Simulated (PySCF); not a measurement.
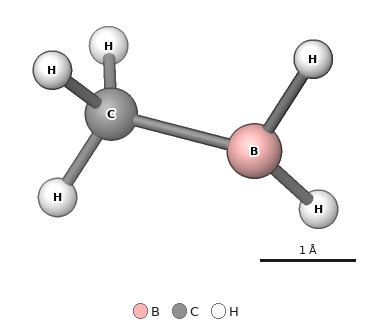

**Figure 1.** The structure as given in the input (ball-and-stick view, seen at a tilt).

# Run report: CH5B (charge −1), molecular dynamics (part 1 of 3)

CH5B, charge −1, multiplicity 2, SMILES [BH2-]C, computed with HF/ANO-RCC-VDZ, UHF (PySCF 2.14.0).

The geometry comes from this level: GFN2-xTB.

## Output
```
x                y                z
0 B    -0.6947011179    -1.6566850989     0.5601337206
1 C     0.2453998345     1.2433075091    -0.0206547065
2 H     1.0703597742    -3.1219787359     1.0826240968
3 H    -2.0999581559    -2.5324597741    -1.1103841735
4 H     1.3489054050     2.0598581676     1.5455503055
5 H     1.4727958497     1.4555237529    -1.7177610472
6 H    -1.3428204869     2.5524530765    -0.3395081955
         x                y                z
0 B     0.0002270364    -0.0003646094    -0.0001811141
1 C    -0.0003002014     0.0001410688     0.0000381054
2 H    -0.0000501376     0.0005457178    -0.0002445683
3 H    -0.0007685195     0.0000793278     0.0002298771
4 H    -0.0002918864     0.0002415923     0.0001238629
5 H     0.0007087666    -0.0000152205    -0.0000182019
6 H     0.0009415268    -0.0014010228     0.0002273277
         x                y                z
0 B    -0.6893654220    -1.6641695132     0.5554854868
1 C     0.2390161452     1.2462249793    -0.0196259223
2 H     1.0665997757    -3.1100992646     1.0801552437
3 H    -2.1172256451    -2.5304963188    -1.1020943223
4 H     1.3430024320     2.0649198383     1.5478144970
5 H     1.4862199763     1.4535505504    -1.7167832954
6 H    -1.3230708919     2.5234882448    -0.3350176692
         x                y                z
0 B     0.0002866475    -0.0003566414    -0.0002677765
1 C    -0.0003106188     0.0001365824     0.0000609472
2 H    -0.0002984657     0.0005873624     0.0000071315
3 H    -0.0008941959     0.0001086962     0.0005712425
4 H    -0.0002801232     0.0002449433     0.0000948658
5 H     0.0005751362    -0.0001754653     0.0001278533
6 H     0.0009102551    -0.0013487651     0.0001919151
         x                y                z
0 B    -0.6828339101    -1.6714500513     0.5490477730
1 C     0.2325402171     1.2489620217    -0.0181314919
2 H     1.0580032928    -3.0976619342     1.0829193391
3 H    -2.1369778677    -2.5279597521    -1.0867347326
4 H     1.3373083045     2.0699988213     1.5494777480
5 H     1.4966064898     1.4482594891    -1.7124679214
6 H    -1.3051359252     2.4966142033    -0.3315629123
         x                y                z
0 B     0.0003421900    -0.0003446108    -0.0003535094
1 C    -0.0003090662     0.0001232763     0.0000834174
2 H    -0.0005138457     0.0005975099     0.0002608185
3 H    -0.0010094534     0.0001337083     0.0009095973
4 H    -0.0002715411     0.0002435892     0.0000666905
5 H     0.0004193224    -0.0003336767     0.0002982756
6 H     0.0007629022    -0.0011973456     0.0001266086
         x                y                z
0 B    -0.6751987573    -1.6784364006     0.5408501995
1 C     0.2262208042     1.2513286200    -0.0161724436
2 H     1.0453265631    -3.0853623551     1.0909531316
3 H    -2.1590170169    -2.5249607941    -1.0644369961
4 H     1.3317606301     2.0750044305     1.5505754835
5 H     1.5035799241     1.4397363358    -1.7044346847
6 H    -1.2914867400     2.4739181355    -0.3297760716
         x                y                z
0 B     0.0003929587    -0.0003279781    -0.0004373476
1 C    -0.0002961544     0.0001009658     0.0001060655
2 H    -0.0006899039     0.0005725478     0.0005161043
3 H    -0.0011159791     0.0001525009     0.0012385430
4 H    -0.0002658024     0.0002382787     0.0000411785
5 H     0.0002499506    -0.0004856295     0.0004805249
6 H     0.0005007918    -0.0009499581     0.0000318065
         x                y                z
0 B    -0.6665654202    -1.6850283453     0.5309415839
1 C     0.2202794244     1.2531420072    -0.0137403811
2 H     1.0294412716    -3.0739584549     1.1042860584
3 H    -2.1831794032    -2.5216462130    -1.0354590506
4 H     1.3263040871     2.0798635611     1.5511825393
5 H     1.5069544458     1.4281544268    -1.6925741924
6 H    -1.2844031441     2.4572859397    -0.3302461228
         x                y                z
0 B     0.0004384100    -0.0003063642    -0.0005183984
1 C    -0.0002740595     0.0000706685     0.0001291964
2 H    -0.0008222818     0.0005103852     0.0007726048
3 H    -0.0012153282     0.0001634904     0.0015523303
4 H    -0.0002625351     0.0002299022     0.0000202348
5 H     0.0000765858    -0.0006271769     0.0006612087
6 H     0.0001430338    -0.0006242224    -0.0000882527
         x                y                z
0 B    -0.6570485827    -1.6911198774     0.5193885075
1 C     0.2148747407     1.2542542950    -0.0108237117
2 H     1.0112840948    -3.0642324095     1.1229389708
3 H    -2.2093316064    -2.5181922917    -1.0001705218
4 H     1.3208916766     2.0845223815     1.5514132023
5 H     1.5067505761     1.4137712105    -1.6770606428
6 H    -1.2855651388     2.4480753273    -0.3334297341
         x                y                z
0 B     0.0004782269    -0.0002796392    -0.0005958190
1 C    -0.0002465841     0.0000346759     0.0001528049
2 H    -0.0009094627     0.0004111334     0.0010296645
3 H    -0.0013087852     0.0001654581     0.0018459224
4 H    -0.0002612960     0.0002193808     0.0000057068
5 H    -0.0000905769    -0.0007544240     0.0008265657
6 H    -0.0002725017    -0.0002525518    -0.0002251061
         x                y                z
0 B    -0.6467668277    -1.6966054077     0.5062746788
1 C     0.2100708415     1.2545775907    -0.0074142591
2 H     0.9917895154    -3.0569375319     1.1469141689
3 H    -2.2373631123    -2.5147962463    -0.9590378653
4 H     1.3154864319     2.0889459249     1.5514188004
5 H     1.5032045614     1.3969212713    -1.6583543720
6 H    -1.2956847132     2.4468302935    -0.3395655147
         x                y                z
0 B     0.0005123901    -0.0002480084    -0.0006687908
1 C    -0.0002186739    -0.0000038160     0.0001766389
2 H    -0.0009536571     0.0002778498     0.0012858257
3 H    -0.0013971686     0.0001576486     0.0021152109
4 H    -0.0002616554     0.0002075414    -0.0000008414
5 H    -0.0002410018    -0.0008638712     0.0009628405
6 H    -0.0006946554     0.0001226151    -0.0003669383
         x                y                z
0 B    -0.6358356334    -1.7013874243     0.4917005678
1 C     0.2058216430     1.2540963128    -0.0035108612
2 H     0.9718026896    -3.0527294279     1.1761721551
3 H    -2.2671743859    -2.5116656384    -0.9126007920
4 H     1.3100591438     2.0931145952     1.5513783700
5 H     1.4967731000     1.3780069433    -1.6371990451
6 H    -1.3143238703     2.4531515928    -0.3486209806
         x                y                z
0 B     0.0005412174    -0.0002120682    -0.0007364890
1 C    -0.0001954506    -0.0000414434     0.0002003696
2 H    -0.0009613964     0.0001170900     0.0015381571
3 H    -0.0014805408     0.0001398701     0.0023572891
4 H    -0.0002633781     0.0001949817     0.0000015602
5 H    -0.0003642222    -0.0009525501     0.0010567761
6 H    -0.0010700209     0.0004578104    -0.0005007196
         x                y                z
0 B    -0.6243604261    -1.7053850312     0.4757840358
1 C     0.2019791859     1.2528618357     0.0008810420
2 H     0.9519877035    -3.0520900058     1.2105938748
3 H    -2.2986575004    -2.5090056230    -0.8614460971
4 H     1.3045825780     2.0970181664     1.5514833917
5 H     1.4881257622     1.3574856961    -1.6146038405
6 H    -1.3399835782     2.4657836429    -0.3602953069
         x                y                z
0 B     0.0005653119    -0.0001728217    -0.0007980230
1 C    -0.0001811296    -0.0000754458     0.0002237501
2 H    -0.0009432440    -0.0000610706     0.0017815796
3 H    -0.0015578624     0.0001126090     0.0025704859
4 H    -0.0002665558     0.0001819676     0.0000130653
5 H    -0.0004506184    -0.0010181701     0.0010965801
6 H    -0.0013549996     0.0007180055    -0.0006148492
         x                y                z
0 B    -0.6124317193    -1.7085422416     0.4586624160
1 C     0.1983228764     1.2509728555     0.0057523948
2 H     0.9327523893    -3.0552577516     1.2499295504
3 H    -2.3316698898    -2.5070036266    -0.8061826746
4 H     1.2990237339     2.1006480557     1.5519192755
5 H     1.4781174971     1.3358547003    -1.5918006294
6 H    -1.3704208527     2.4828770214    -0.3740757394
         x                y                z
0 B     0.0005854236    -0.0001316074    -0.0008523828
1 C    -0.0001783044    -0.0001041356     0.0002467076
2 H    -0.0009126216    -0.0002437147     0.0020083706
3 H    -0.0016265603     0.0000770949     0.0027542840
4 H    -0.0002718122     0.0001682975     0.0000327098
5 H    -0.0004922653    -0.0010592943     0.0010730417
6 H    -0.0015233570     0.0008823446    -0.0007010773
         x                y                z
0 B    -0.6001238876    -1.7108335788     0.4404953862
1 C     0.1945973840     1.2485506232     0.0110947365
2 H     0.9142051677    -3.0621797951     1.2937404196
3 H    -2.3659970952    -2.5058138945    -0.7474187399
4 H     1.2933295527     2.1039856848     1.5528375777
5 H     1.4677459768     1.3136309134    -1.5701799135
6 H    -1.4030505594     2.5023127079    -0.3893199089
         x                y                z
0 B     0.0006022183    -0.0000899319    -0.0008983678
1 C    -0.0001877978    -0.0001269271     0.0002693187
2 H    -0.0008836899    -0.0004165296     0.0022079636
3 H    -0.0016820691     0.0000352582     0.0029088697
4 H    -0.0002806036     0.0001531170     0.0000580121
5 H    -0.0004836632    -0.0010755166     0.0009806166
6 H    -0.0015670168     0.0009445172    -0.0007550272
         x                y                z
0 B    -0.5874998806    -1.7122654231     0.4214699885
1 C     0.1905480479     1.2457180756     0.0169021870
2 H     0.8961676293    -3.0725020756     1.3413392416
3 H    -2.4013075490    -2.5055439368    -0.6857554704
4 H     1.2874067441     2.1069871003     1.5543209779
5 H     1.4580938420     1.2913283129    -1.5512031040
6 H    -1.4352953494     2.5219800349    -0.4053338674
         x                y                z
0 B     0.0006159384    -0.0000491955    -0.0009343861
1 C    -0.0002089888    -0.0001440280     0.0002917569
2 H    -0.0008684114    -0.0005658676     0.0023666671
3 H    -0.0017172884    -0.0000105128     0.0030338558
4 H    -0.0002960433     0.0001344801     0.0000840996
5 H    -0.0004214136    -0.0010675687     0.0008173782
6 H    -0.0014914436     0.0009089350    -0.0007752767
         x                y                z
0 B    -0.5746240382    -1.7128702707     0.4018118022
1 C     0.1859452481     1.2425878648     0.0231734712
2 H     0.8782529342    -3.0856067147     1.3917204366
3 H    -2.4370928368    -2.5062491233    -0.6218171112
4 H     1.2810733590     2.1095531613     1.5563193002
5 H     1.4502994524     1.2694335699    -1.5363404561
6 H    -1.4647963263     2.5399426181    -0.4214163639
         x                y                z
0 B     0.0006255297    -0.0000102032    -0.0009572722
1 C    -0.0002405971    -0.0001557047     0.0003147941
2 H    -0.0008713549    -0.0006816348     0.0024638778
3 H    -0.0017206612    -0.0000583784     0.0031231815
4 H    -0.0003282991     0.0001066702     0.0000988138
5 H    -0.0002962166    -0.0010372637     0.0005763659
6 H    -0.0013064881     0.0007831617    -0.0007598116
         x                y                z
0 B    -0.5616029513    -1.7126878372     0.3818389184
1 C     0.1805873293     1.2392718993     0.0299346644
2 H     0.8600935377    -3.1007217562     1.4433437824
3 H    -2.4725429215    -2.5079608024    -0.5564557579
4 H     1.2738151603     2.1114032477     1.5584118685
5 H     1.4458304747     1.2483855972    -1.5273415556
6 H    -1.4893839555     2.5544029298    -0.4367900672
         x                y                z
0 B     0.0006287671     0.0000257228    -0.0009631976
1 C    -0.0002797882    -0.0001616060     0.0003379128
2 H    -0.0008848235    -0.0007593377     0.0024819125
3 H    -0.0016857280    -0.0001059535     0.0031653180
4 H    -0.0003883480     0.0000637958     0.0000922004
5 H    -0.0001048845    -0.0009853412     0.0002597407
6 H    -0.0010279586     0.0005772071    -0.0007072862
         x                y                z
0 B    -0.5485930783    -1.7118053467     0.3619354213
1 C     0.1743620146     1.2358973766     0.0371630605
2 H     0.8416212412    -3.1170432942     1.4944716128
3 H    -2.5068819754    -2.5106355980    -0.4907729473
4 H     1.2649957500     2.1121943068     1.5601363982
5 H     1.4459572358     1.2286404435    -1.5255871899
6 H    -1.5073538109     2.5638389919    -0.4506980106
         x                y                z
0 B     0.0006254694     0.0000564481    -0.0009528869
1 C    -0.0003218892    -0.0001626022     0.0003573740
2 H    -0.0009038576    -0.0007960789     0.0024253615
3 H    -0.0016180853    -0.0001480885     0.0031623699
4 H    -0.0004670263     0.0000106057     0.0000736651
5 H     0.0001196135    -0.0009121115    -0.0000884266
6 H    -0.0006850745     0.0003122675    -0.0006254387
         x                y                z
0 B    -0.5357085188    -1.7103508858     0.3423894011
1 C     0.1672611184     1.2325401680     0.0447299497
2 H     0.8226738347    -3.1336794215     1.5437537468
3 H    -2.5395316518    -2.5140916655    -0.4255336434
4 H     1.2544802709     2.1118423241     1.5614616038
5 H     1.4507824734     1.2106241825    -1.5310024183
6 H    -1.5177460395     2.5673308026    -0.4626832295
         x                y                z
0 B     0.0006169819     0.0000808331    -0.0009298160
1 C    -0.0003627364    -0.0001609928     0.0003692882
2 H    -0.0009309848    -0.0007896108     0.0023073181
3 H    -0.0015221657    -0.0001795961     0.0031264418
4 H    -0.0005460839    -0.0000437031     0.0000576993
5 H     0.0003324253    -0.0008195183    -0.0004117727
6 H    -0.0003085442     0.0000134822    -0.0005260376
         x                y                z
0 B    -0.5230500283    -1.7084588572     0.3234410375
1 C     0.1593447289     1.2292322756     0.0524515932
2 H     0.8030784712    -3.1497331806     1.5899945816
3 H    -2.5698996340    -2.5180708775    -0.3613382563
4 H     1.2423878763     2.1103849992     1.5625251479
5 H     1.4597196422     1.1947123849    -1.5426345783
6 H    -1.5201275417     2.5643971563    -0.4724759680
         x                y                z
0 B     0.0006036430     0.0000988437    -0.0008958362
1 C    -0.0003994487    -0.0001587247     0.0003716003
2 H    -0.0009648960    -0.0007413005     0.0021342491
3 H    -0.0013966624    -0.0001976484     0.0030630895
4 H    -0.0006152734    -0.0000944199     0.0000508171
5 H     0.0005065794    -0.0007099752    -0.0006758664
6 H     0.0000777393    -0.0002993529    -0.0004173600
         x                y                z
0 B    -0.5107177003    -1.7062587570     0.3053017835
1 C     0.1507239403     1.2259689671     0.0601142022
2 H     0.7827271384    -3.1643692629     1.6321116613
3 H    -2.5973534750    -2.5222743099    -0.2987217374
4 H     1.2290079505     2.1079333394     1.5635654325
5 H     1.4717548596     1.1812312083    -1.5589832863
6 H    -1.5145276311     2.5549375937    -0.4799619348
         x                y                z
0 B     0.0005854147     0.0001108737    -0.0008521626
1 C    -0.0004299006    -0.0001574663     0.0003634305
2 H    -0.0010015811    -0.0006552098     0.0019117605
3 H    -0.0012402116    -0.0002010083     0.0029742241
4 H    -0.0006675390    -0.0001386661     0.0000570165
5 H     0.0006266702    -0.0005860276    -0.0008610104
6 H     0.0004518553    -0.0006081825    -0.0003068671
         x                y                z
0 B    -0.4988138595    -1.7038686860     0.2881615046
1 C     0.1415468453     1.2227131722     0.0674976164
2 H     0.7616130133    -3.1768588653     1.6691414646
3 H    -2.6212443955    -2.5263926202    -0.2382053780
4 H     1.2147517637     2.1046442247     1.5648856290
5 H     1.4856637870     1.1704508432    -1.5782804092
6 H    -1.5014207336     2.5392184012    -0.4851802675
         x                y                z
0 B     0.0005622208     0.0001175569    -0.0007997762
1 C    -0.0004525209    -0.0001586982     0.0003450001
2 H    -0.0010358259    -0.0005371296     0.0016459727
3 H    -0.0010530492    -0.0001898020     0.0028598898
4 H    -0.0006981592    -0.0001748241     0.0000785781
5 H     0.0006868378    -0.0004506240    -0.0009598864
6 H     0.0007920935    -0.0008950516    -0.0002022433
         x                y                z
0 B    -0.4874417601    -1.7013919016     0.2721910490
1 C     0.1319895734     1.2193988599     0.0743972067
2 H     0.7398439450    -3.1866064291     1.7002549315
3 H    -2.6409497138    -2.5301321128    -0.1803223008
4 H     1.2001041615     2.1006956229     1.5668185640
5 H     1.5001899448     1.1625753731    -1.5987225853
6 H    -1.4817349587     2.5178824580    -0.4883348058
         x                y                z
0 B     0.0005340915     0.0001196398    -0.0007395947
1 C    -0.0004660268    -0.0001637557     0.0003174871
2 H    -0.0010620762    -0.0003938304     0.0013437871
3 H    -0.0008376072    -0.0001652801     0.0027193671
4 H    -0.0007048673    -0.0002024862     0.0001159863
5 H     0.0006885538    -0.0003071486    -0.0009747584
6 H     0.0010759853    -0.0011412213    -0.0001118900
         x                y                z
0 B    -0.4767024719    -1.6989155984     0.2575422822
1 C     0.1222533364     1.2159336871     0.0806415813
2 H     0.7176430584    -3.1931634449     1.7247742512
3 H    -2.6559213333    -2.5332352150    -0.1256235799
4 H     1.1855702564     2.0962612972     1.5696874610
5 H     1.5141699128     1.1577348918    -1.6186354060
6 H    -1.4568749434     2.4919718402    -0.4898125147
         x                y                z
0 B     0.0005012121     0.0001178871    -0.0006725642
1 C    -0.0004691753    -0.0001738463     0.0002827974
2 H    -0.0010748826    -0.0002325387     0.0010128717
3 H    -0.0005986005    -0.0001295109     0.0025519539
4 H    -0.0006880664    -0.0002224691     0.0001677480
5 H     0.0006381234    -0.0001592048    -0.0009142033
6 H     0.0012800715    -0.0013269493    -0.0000450641
         x                y                z
0 B    -0.4666915784    -1.6965113763     0.2443468919
1 C     0.1125657169     1.2122016227     0.0861050175
2 H     0.6953438055    -3.1962335319     1.7421878212
3 H    -2.6657317752    -2.5354938624    -0.0746714073
4 H     1.1716182146     2.0914854043     1.5737633323
5 H     1.5266082530     1.1559842928    -1.6365706006
```

The PySCF run behind this (7 atoms in its input) needed 27 s of wall time on one thread of Arm Neoverse N1. The host was shared with other jobs.
